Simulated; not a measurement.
# Hf/AlN/Zr, plane by plane

A film of AlN between Hf and Zr, with empty space beyond the electrodes. The picture shows the structure after relaxing the atoms with PBE.

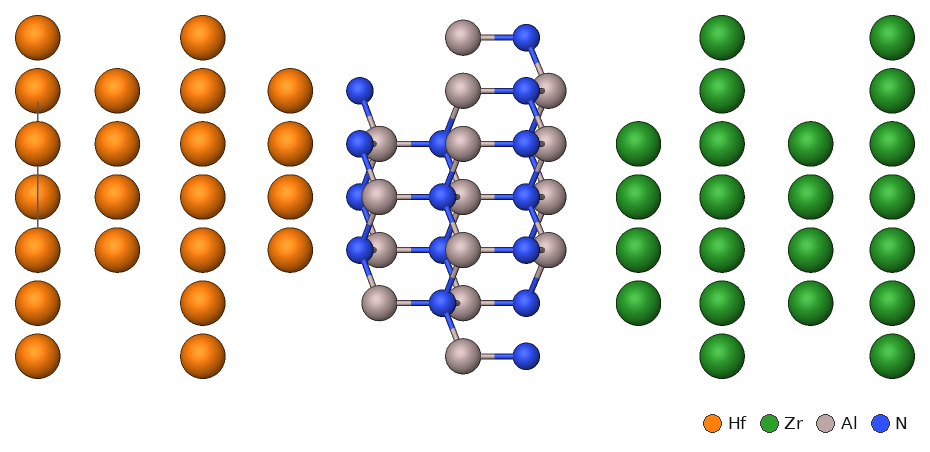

AlN has the zinc-blende structure here. Left to right the picture shows four planes of Hf, six planes that each hold Al or N, and four planes of Zr. From its first to its last plane the AlN film measures 5.68 Å. Next to it the electrodes' nearest planes stand 2.10 Å away on the left and 2.71 Å on the right. To share one net in the plane, the materials are stretched (+) or compressed (−) along the interface: AlN by +2.9 % and Zr by −0.9 %.

| plane | atoms | distance to the next (Å) |
| --- | --- | --- |
| 1 | 1 Hf | 2.40 |
| 2 | 1 Hf | 2.58 |
| 3 | 1 Hf | 2.64 |
| 4 | 1 Hf | 2.10 |
| 5 | 1 N | 0.59 |
| 6 | 1 Al | 1.90 |
| 7 | 1 N | 0.62 |
| 8 | 1 Al | 1.90 |
| 9 | 1 N | 0.67 |
| 10 | 1 Al | 2.71 |
| 11 | 1 Zr | 2.52 |
| 12 | 1 Zr | 2.67 |
| 13 | 1 Zr | 2.46 |
| 14 | 1 Zr |  |

The run (relaxation of atoms, PBE, Hf4Zr4Al3N3, 14 atoms, k-mesh 8×8×1, cutoff 420 eV) took 63 s on 4 threads of Arm Neoverse V1, shared host.
